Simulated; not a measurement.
# Photoemission of amorphous Si3N4, part 3 of 8

Aim: make a small model of amorphous Si3N4 and see how disorder spreads its core levels and valence spectrum.

DFT, PBEsol, plane-wave PAW, scalar-relativistic; PAW set soft_1.

So far. Step 3 (Dynamics at 3500 K): Beyond half the shortest lattice vector, 3.9 Å, g(r) counts periodic images.

**4. Dynamics at 1925 K**

A short run with the thermostat set to 1925 K, starting from rest and too brief to equilibrate, lets it settle further; the cutoff and mesh are cut down, since only a plausible structure is wanted.

File input.yaml:

```yaml
crystal:
  lattice:
    - [7.8404173681, 0.0, 0.0]
    - [0.0, 7.8404173681, 0.0]
    - [0.0, 0.0, 7.8404173681]
  atoms:
    - { symbol: Si, position: [0.647346132, 1.086590997, 0.8802850991] }
    - { symbol: Si, position: [0.1248625962, 0.75600833, 0.8680868865] }
    - { symbol: Si, position: [0.3792549656, 0.8737854993, 0.7401273025] }
    - { symbol: Si, position: [0.4850509995, 0.3507029429, 0.0770346482] }
    - { symbol: Si, position: [0.3117744525, 0.4033645526, 0.6945141544] }
    - { symbol: Si, position: [0.4813452236, 0.7400361172, 0.1870552084] }
    - { symbol: Si, position: [0.2088406196, 0.5797349407, 0.0881697978] }
    - { symbol: Si, position: [0.9526918847, 0.9458763197, 0.6706143926] }
    - { symbol: Si, position: [0.5648420179, -0.0828305149, 0.5150633048] }
    - { symbol: Si, position: [0.1761912774, 1.3380921246, 0.3544628094] }
    - { symbol: Si, position: [0.7715060975, 1.1803276503, 0.274771004] }
    - { symbol: Si, position: [0.4938187516, 0.1992072514, 0.4013901318] }
    - { symbol: Si, position: [1.0249631876, 0.4100767866, 0.9752359897] }
    - { symbol: Si, position: [0.2433793329, 0.160786294, -0.0084621408] }
    - { symbol: Si, position: [0.6107023521, 0.5456824414, 0.4457595683] }
    - { symbol: Si, position: [0.83731101, 0.355163953, 0.7022803886] }
    - { symbol: Si, position: [0.7988769281, 0.6869133654, -0.0185321153] }
    - { symbol: Si, position: [0.9759330864, 0.5786193697, 0.3877687514] }
    - { symbol: "N", position: [0.7383597704, 1.1593698289, 0.7034936378] }
    - { symbol: "N", position: [-0.0545071747, 0.9401996489, 0.328464107] }
    - { symbol: "N", position: [0.588864267, -0.1254655697, 0.8349789862] }
    - { symbol: "N", position: [0.3341814912, 0.65348828, 0.7772239366] }
    - { symbol: "N", position: [0.3023997218, 1.215409153, 0.5220157431] }
    - { symbol: "N", position: [0.2288262933, 0.917390638, -0.0215540596] }
    - { symbol: "N", position: [0.1872026762, 0.5078744187, 0.4449819107] }
    - { symbol: "N", position: [0.2939708908, 0.7957235069, 0.1048523262] }
    - { symbol: "N", position: [0.6235661132, 0.3751693136, 0.3106245856] }
    - { symbol: "N", position: [0.6472371582, 1.1520191428, 1.0949435446] }
    - { symbol: "N", position: [0.9055529617, 0.7981246499, -0.1671968508] }
    - { symbol: "N", position: [0.799287904, 0.4848365364, -0.1335764268] }
    - { symbol: "N", position: [0.6260115488, 0.8183174583, 0.0645547158] }
    - { symbol: "N", position: [0.5802030958, 0.7471032105, 0.3540418689] }
    - { symbol: "N", position: [-0.0774855089, 0.6188206629, 0.2011101986] }
    - { symbol: "N", position: [-0.0589982934, 0.8381378651, 0.4456180976] }
    - { symbol: "N", position: [0.4557438879, 0.5346246845, 0.1424692843] }
    - { symbol: "N", position: [0.1523482698, 0.9728185274, 0.6899015741] }
    - { symbol: "N", position: [0.3011933211, 0.21454754, 0.1915373495] }
    - { symbol: "N", position: [0.485699111, 0.4313013431, 0.5707353473] }
    - { symbol: "N", position: [0.0932007309, 0.3508984556, -0.2618792233] }
    - { symbol: "N", position: [0.993677809, 0.2763645507, 0.2534416573] }
    - { symbol: "N", position: [0.4357326154, 0.2493560875, -0.1188593873] }
    - { symbol: "N", position: [0.8036027468, 0.5714193605, 0.5162654289] }
kpoints:
  mp_grid: { grid: [1, 1, 1] }
scf:
  occupations: { method: fermi_dirac, width: 0.1 }
  n_extra_bands: 27
hamiltonian:
  xc: pbesol
  pseudopotentials: { kind: paw, paw: { folder: soft_1 }, xc_functional: pbe }
output:
  forces: true
basis:
  ecutwfc: 320
md:
  timestep: 1.5
  n_steps: 396
  ensemble: nvt_langevin
  temperature: 1925
  seed: 2
```

Launch:

```console
$ dft run input.yaml --threads 8 --pin off --max-ram 23552MiB --backend cpu --events-out ev --progress --plain --runs-dir out
```

Numbers of over 12 decimals in the logs are rounded to 6 here.

The log of the run:

```text
[...]
Crystal: 42 atoms, lattice volume = 481.967 Å³
Basis set: ecut = 320 eV, 6235 PW (Γ), exchange–correlation on 96×96×96 points (8 copies of the dense FFT grid, shifted against one another)
Bands: 123, of which v1, the nominal top of the filled ones, is band 96 counted from 1 (95 counted from 0)
Symmetry: 1 space group operations
k-points: 1
[...]
SCF iter   1: F=—  HF=-20290.645596 eV  |F-HF|=—  |Δ(HF+E_count)|=         —  Δρ=1.32e-1  dr2=1.19e2  ethr=3.10e-3  ⟨swp⟩=8.0  Hψ=676  notcnv=0
[...]
SCF iter  14: F=-20262.216748 eV  HF=-20262.216748 eV  |F-HF|=5.53e-9  |Δ(HF+E_count)|=   3.26e-9  Δρ=1.11e-6  dr2=1.52e-8  ethr=2.19e-11  ⟨swp⟩=4.0  Hψ=418  notcnv=0
SCF 1 converged in 14 iterations: F = -20262.216748 eV  dr2 = 1.52e-8
[...]
md step     0: t =     0.00 fs  T =     0.0 K  F+E_penalty+E_count = -20262.21674761 eV  E_kin = 0.000000 eV  (14 SCF iters)
[...]
SCF iter   9: F=-20262.783428 eV  HF=-20262.783428 eV  |F-HF|=3.19e-8  |Δ(HF+E_count)|=   2.98e-8  Δρ=2.31e-6  dr2=4.18e-8  ethr=2.19e-11  ⟨swp⟩=3.0  Hψ=524  notcnv=0
SCF 2 converged in 9 iterations: F = -20262.783428 eV  dr2 = 4.18e-8
md step     1: t =     1.50 fs  T =   167.9 K  F+E_penalty+E_count = -20262.78342810 eV  E_kin = 0.911561 eV  (9 SCF iters)
[...]
SCF iter  10: F=-20264.303328 eV  HF=-20264.303328 eV  |F-HF|=1.86e-8  |Δ(HF+E_count)|=   2.80e-8  Δρ=2.03e-6  dr2=2.69e-8  ethr=2.19e-11  ⟨swp⟩=4.0  Hψ=410  notcnv=0
SCF 3 converged in 10 iterations: F = -20264.303328 eV  dr2 = 2.69e-8
md step     2: t =     3.00 fs  T =   513.4 K  F+E_penalty+E_count = -20264.30332796 eV  E_kin = 2.786940 eV  (10 SCF iters)
[... from here on, the SCF cycles and remarks between the steps are left out ...]
md step     3: t =     4.50 fs  T =   997.8 K  F+E_penalty+E_count = -20266.40831920 eV  E_kin = 5.417151 eV  (10 SCF iters)
md step     4: t =     6.00 fs  T =  1379.0 K  F+E_penalty+E_count = -20268.59264915 eV  E_kin = 7.486341 eV  (10 SCF iters)
md step     5: t =     7.50 fs  T =  1647.9 K  F+E_penalty+E_count = -20270.47659774 eV  E_kin = 8.946498 eV  (8 SCF iters)
md step     6: t =     9.00 fs  T =  1947.5 K  F+E_penalty+E_count = -20271.96925295 eV  E_kin = 10.572567 eV  (8 SCF iters)
md step     7: t =    10.50 fs  T =  2143.1 K  F+E_penalty+E_count = -20273.08746614 eV  E_kin = 11.634497 eV  (8 SCF iters)
md step     8: t =    12.00 fs  T =  2305.2 K  F+E_penalty+E_count = -20273.81049781 eV  E_kin = 12.514552 eV  (8 SCF iters)
md step     9: t =    13.50 fs  T =  2485.3 K  F+E_penalty+E_count = -20274.10648971 eV  E_kin = 13.492726 eV  (7 SCF iters)
md step    10: t =    15.00 fs  T =  2470.9 K  F+E_penalty+E_count = -20274.00182718 eV  E_kin = 13.414315 eV  (10 SCF iters)
md step    11: t =    16.50 fs  T =  2396.6 K  F+E_penalty+E_count = -20273.63615424 eV  E_kin = 13.010818 eV  (7 SCF iters)
md step    12: t =    18.00 fs  T =  2238.0 K  F+E_penalty+E_count = -20273.10685513 eV  E_kin = 12.149928 eV  (8 SCF iters)
md step    13: t =    19.50 fs  T =  2150.6 K  F+E_penalty+E_count = -20272.60468410 eV  E_kin = 11.675254 eV  (8 SCF iters)
md step    14: t =    21.00 fs  T =  2090.7 K  F+E_penalty+E_count = -20272.33371220 eV  E_kin = 11.350336 eV  (9 SCF iters)
md step    15: t =    22.50 fs  T =  2085.5 K  F+E_penalty+E_count = -20272.37784867 eV  E_kin = 11.321809 eV  (9 SCF iters)
md step    16: t =    24.00 fs  T =  2215.8 K  F+E_penalty+E_count = -20272.72394145 eV  E_kin = 12.029617 eV  (8 SCF iters)
md step    17: t =    25.50 fs  T =  2447.4 K  F+E_penalty+E_count = -20273.30512087 eV  E_kin = 13.286570 eV  (9 SCF iters)
md step    18: t =    27.00 fs  T =  2485.0 K  F+E_penalty+E_count = -20273.84159925 eV  E_kin = 13.490891 eV  (8 SCF iters)
md step    19: t =    28.50 fs  T =  2451.6 K  F+E_penalty+E_count = -20274.13358264 eV  E_kin = 13.309269 eV  (8 SCF iters)
md step    20: t =    30.00 fs  T =  2497.2 K  F+E_penalty+E_count = -20274.25928801 eV  E_kin = 13.557163 eV  (10 SCF iters)
md step    21: t =    31.50 fs  T =  2514.8 K  F+E_penalty+E_count = -20274.26422571 eV  E_kin = 13.652618 eV  (8 SCF iters)
md step    22: t =    33.00 fs  T =  2615.3 K  F+E_penalty+E_count = -20274.09321193 eV  E_kin = 14.198118 eV  (8 SCF iters)
md step    23: t =    34.50 fs  T =  2587.6 K  F+E_penalty+E_count = -20273.70171815 eV  E_kin = 14.047647 eV  (8 SCF iters)
md step    24: t =    36.00 fs  T =  2584.3 K  F+E_penalty+E_count = -20273.15870070 eV  E_kin = 14.030113 eV  (8 SCF iters)
md step    25: t =    37.50 fs  T =  2391.1 K  F+E_penalty+E_count = -20272.61733131 eV  E_kin = 12.980933 eV  (8 SCF iters)
md step    26: t =    39.00 fs  T =  2318.2 K  F+E_penalty+E_count = -20272.23747946 eV  E_kin = 12.585151 eV  (8 SCF iters)
md step    27: t =    40.50 fs  T =  2189.0 K  F+E_penalty+E_count = -20272.05087220 eV  E_kin = 11.883990 eV  (9 SCF iters)
md step    28: t =    42.00 fs  T =  2210.6 K  F+E_penalty+E_count = -20272.08284457 eV  E_kin = 12.000926 eV  (8 SCF iters)
md step    29: t =    43.50 fs  T =  2249.5 K  F+E_penalty+E_count = -20272.29684496 eV  E_kin = 12.212288 eV  (9 SCF iters)
md step    30: t =    45.00 fs  T =  2241.0 K  F+E_penalty+E_count = -20272.54171974 eV  E_kin = 12.166429 eV  (12 SCF iters)
md step    31: t =    46.50 fs  T =  2196.5 K  F+E_penalty+E_count = -20272.73393267 eV  E_kin = 11.924886 eV  (8 SCF iters)
md step    32: t =    48.00 fs  T =  2143.2 K  F+E_penalty+E_count = -20272.89696706 eV  E_kin = 11.635347 eV  (9 SCF iters)
md step    33: t =    49.50 fs  T =  2220.1 K  F+E_penalty+E_count = -20273.03637739 eV  E_kin = 12.052874 eV  (8 SCF iters)
md step    34: t =    51.00 fs  T =  2128.0 K  F+E_penalty+E_count = -20273.13897933 eV  E_kin = 11.552656 eV  (9 SCF iters)
md step    35: t =    52.50 fs  T =  2168.8 K  F+E_penalty+E_count = -20273.27298102 eV  E_kin = 11.774193 eV  (10 SCF iters)
md step    36: t =    54.00 fs  T =  2131.3 K  F+E_penalty+E_count = -20273.44835339 eV  E_kin = 11.570875 eV  (9 SCF iters)
md step    37: t =    55.50 fs  T =  2256.5 K  F+E_penalty+E_count = -20273.67540780 eV  E_kin = 12.250508 eV  (9 SCF iters)
md step    38: t =    57.00 fs  T =  2275.7 K  F+E_penalty+E_count = -20273.93922649 eV  E_kin = 12.354593 eV  (10 SCF iters)
md step    39: t =    58.50 fs  T =  2305.5 K  F+E_penalty+E_count = -20274.15568095 eV  E_kin = 12.516246 eV  (9 SCF iters)
[...]
md step    51: t =    76.50 fs  T =  2009.4 K  F+E_penalty+E_count = -20273.53121750 eV  E_kin = 10.908642 eV  (8 SCF iters)
md step    52: t =    78.00 fs  T =  1987.7 K  F+E_penalty+E_count = -20273.63980289 eV  E_kin = 10.791014 eV  (8 SCF iters)
md step    53: t =    79.50 fs  T =  1998.1 K  F+E_penalty+E_count = -20273.96827263 eV  E_kin = 10.847774 eV  (9 SCF iters)
md step    54: t =    81.00 fs  T =  2067.9 K  F+E_penalty+E_count = -20274.61859590 eV  E_kin = 11.226277 eV  (9 SCF iters)
md step    55: t =    82.50 fs  T =  2131.3 K  F+E_penalty+E_count = -20275.45347621 eV  E_kin = 11.570673 eV  (8 SCF iters)
md step    56: t =    84.00 fs  T =  2380.1 K  F+E_penalty+E_count = -20276.25954025 eV  E_kin = 12.921414 eV  (8 SCF iters)
md step    57: t =    85.50 fs  T =  2556.8 K  F+E_penalty+E_count = -20276.80431455 eV  E_kin = 13.880596 eV  (8 SCF iters)
md step    58: t =    87.00 fs  T =  2651.7 K  F+E_penalty+E_count = -20276.96193028 eV  E_kin = 14.395712 eV  (8 SCF iters)
md step    59: t =    88.50 fs  T =  2711.4 K  F+E_penalty+E_count = -20276.80703847 eV  E_kin = 14.719911 eV  (9 SCF iters)
md step    60: t =    90.00 fs  T =  2727.6 K  F+E_penalty+E_count = -20276.49328776 eV  E_kin = 14.807661 eV  (11 SCF iters)
md step    61: t =    91.50 fs  T =  2616.4 K  F+E_penalty+E_count = -20276.27509085 eV  E_kin = 14.204324 eV  (8 SCF iters)
SCF iter   1: F=—  HF=-20276.279997 eV  |F-HF|=—  |Δ(HF+E_count)|=         —  Δρ=1.25e-3  dr2=5.74e-3  ethr=2.90e-5  ⟨swp⟩=5.0  Hψ=374  notcnv=0  defer=12
[...]
SCF iter   8: F=-20276.278825 eV  HF=-20276.278826 eV  |F-HF|=1.76e-8  |Δ(HF+E_count)|=   2.37e-9  Δρ=2.77e-6  dr2=3.63e-8  ethr=2.19e-11  ⟨swp⟩=4.0  Hψ=412  notcnv=0
SCF 63 converged in 8 iterations: F = -20276.278825 eV  dr2 = 3.63e-8
[...]
md step    62: t =    93.00 fs  T =  2562.2 K  F+E_penalty+E_count = -20276.27882548 eV  E_kin = 13.910009 eV  (8 SCF iters)
SCF iter   1: F=—  HF=-20276.436820 eV  |F-HF|=—  |Δ(HF+E_count)|=         —  Δρ=1.24e-3  dr2=4.98e-3  ethr=2.99e-5  ⟨swp⟩=6.0  Hψ=355  notcnv=0  defer=13
[...]
SCF iter   4: F=—  HF=-20276.435475 eV  |F-HF|=—  |Δ(HF+E_count)|=   5
```

The job ended after 8.1 min (8 threads of Arm Neoverse N1, shared host; peak memory 0.49 GiB).

Rows from the run:

| time (fs) | T (K) | potential (meV/atom) |
| --- | --- | --- |
| 0.0 | 0 | 0.0 |
| 39.0 | 2318 | -238.6 |
| 79.5 | 1998 | -279.8 |
| 118.5 | 2178 | -331.1 |
| 159.0 | 2212 | -379.8 |
| 198.0 | 2506 | -417.7 |
| 237.0 | 1778 | -383.3 |
| 277.5 | 2272 | -410.5 |
| 316.5 | 2021 | -457.1 |
| 357.0 | 1832 | -454.1 |
| 396.0 | 1726 | -404.3 |
| 435.0 | 2501 | -501.8 |
| 475.5 | 2020 | -453.3 |
| 514.5 | 1811 | -447.7 |
| 555.0 | 1838 | -483.8 |
| 594.0 | 2013 | -539.8 |

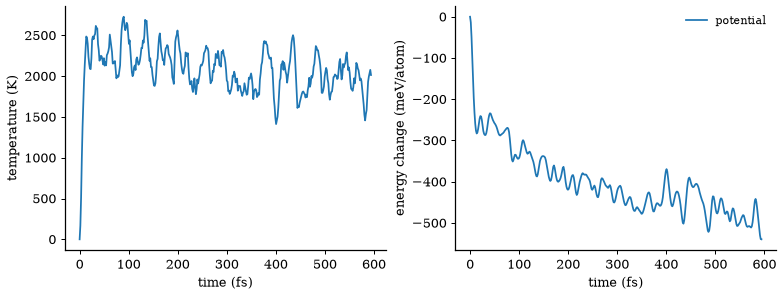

Temperature and energies against time.

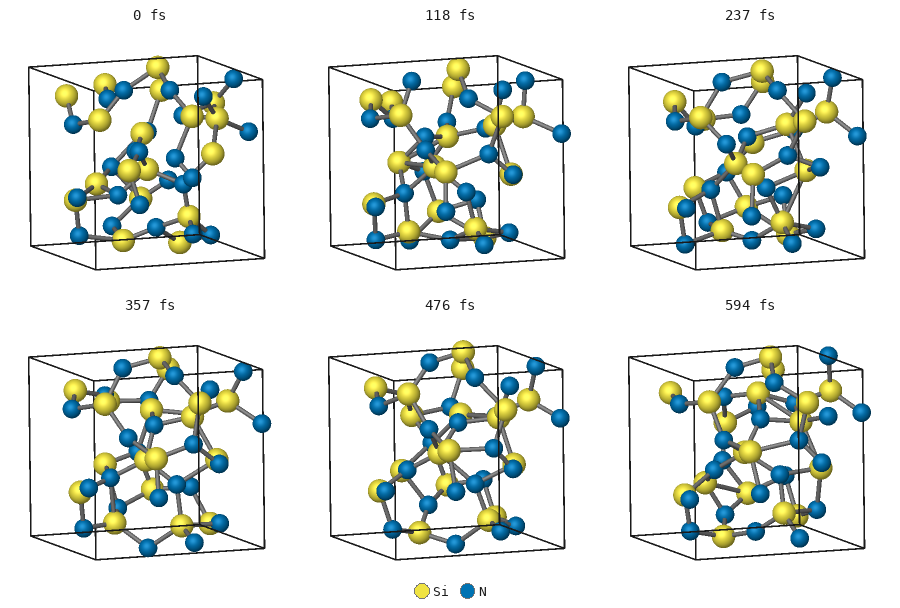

6 frames of the run.

Mean square displacement at the end: Si 0.91 Å², N 0.60 Å².

The pair distribution g(r) has structure finer than the step of the table below, so its rows give means over 0.25 Å, whole bins alone (the curve runs from 0.0343 to 5.45 Å). Peaks (Å: height): N–N 1.406: 0.981, 2.847: 3.02, 2.984: 3.00, 3.259: 2.01, 3.533: 0.991, 4.699: 1.51; N–Si 1.681: 7.04, 1.818: 6.61, 4.013: 1.99; Si–Si 2.230: 1.48, 2.504: 1.65, 2.641: 1.79, 2.847: 2.13, 3.190: 2.03, 4.494: 1.64, 4.905: 1.42.

From the last frames. The pair distribution g(r) by r; means over each step:

| r (Å) | N–N | N–Si | Si–Si |
| --- | --- | --- | --- |
| 1.00 | 0 | 0 | 0 |
| 1.25 | 0.350 | 0 | 0 |
| 1.50 | 0.239 | 0.620 | 0 |
| 1.75 | 0 | 5.49 | 0 |
| 2.00 | 0 | 1.10 | 0.00602 |
| 2.25 | 0.219 | 0.215 | 0.579 |
| 2.50 | 0.930 | 0.230 | 1.18 |
| 2.75 | 1.67 | 0.266 | 1.13 |
| 3.00 | 2.37 | 0.546 | 1.48 |
| 3.25 | 1.44 | 0.911 | 1.58 |
| 3.50 | 0.788 | 1.03 | 0.817 |
| 3.75 | 0.576 | 1.26 | 0.710 |
| 4.00 | 0.529 | 1.62 | 0.593 |
| 4.25 | 0.590 | 1.44 | 1.14 |
| 4.50 | 0.875 | 1.14 | 1.40 |
| 4.75 | 1.33 | 0.719 | 0.881 |
| 5.00 | 1.34 | 0.645 | 1.03 |
| 5.25 | 1.23 | 0.920 | 1.04 |

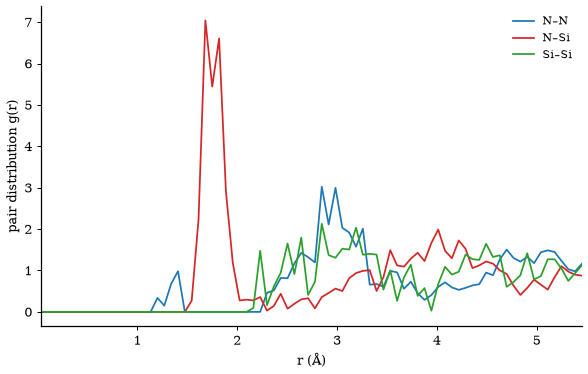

Pair distribution g(r) against r.

Beyond half the shortest lattice vector, 3.9 Å, g(r) counts periodic images.

This step gave:

```
free energy             : -20284.8864 eV
energy at zero smearing : -20284.7577 eV
smearing term TS        : 0.2574 eV
Fermi energy            : 7.848 eV
gap by band count       : 0.1322 eV
```

(Part 3 of 8 ends here.)

[Logs are printed without paths, hosts, clocks, repeated set-up lines and the standing remarks that a program may print on its own settings, such as how far it seeks lower states.]

[Hosts, paths, dates, database ids (printed as entryN), source tags and the programs' standing remarks are cut or masked in the printed files.]

[Maps of the electrostatic potential energy from the program leave out the sawtooth potential of an applied field or a dipole correction, so their vacuum need not be flat; work functions include it.]
